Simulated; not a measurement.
The americium ion Am⁷⁵⁺ in the configuration [Ar] 3d1.5 4p0.5 (3d: 1.5 up, 0 down, 4p: 0.5 up, 0 down). The calculation used the in-house radial solver at this level: scalar-relativistic Kohn-Sham, LDA (Slater exchange, Perdew-Wang correlation), spin-polarised, spherical densities, point nucleus.

```
Z 95
configuration [Ar] 3d1.5 4p0.5
relativity scalar-relativistic
functional lda,pw
spin polarised
nucleus point
c 137.035999084
```

Wanted: the radial probability densities P² of 3d up and 3s up.

3d up: outer maximum at 0.103 bohr, ⟨r⟩ = 0.122 bohr, 0 nodes, eigenvalue −9585 eV; 3s up: outer maximum at 0.126 bohr, ⟨r⟩ = 0.134 bohr, 2 nodes, eigenvalue −11.62 keV.

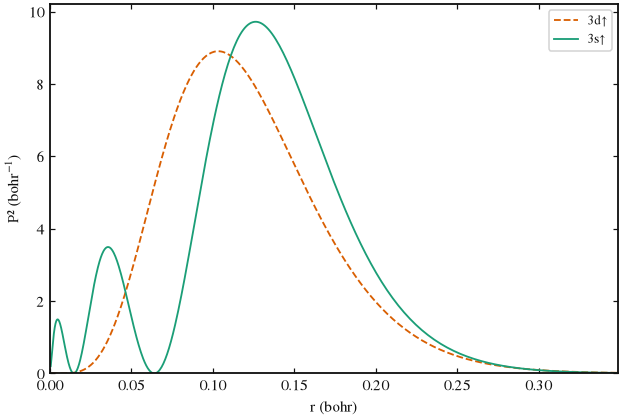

Run time: the run behind this took 0.14 s (wall time) on one thread (processor not recorded).
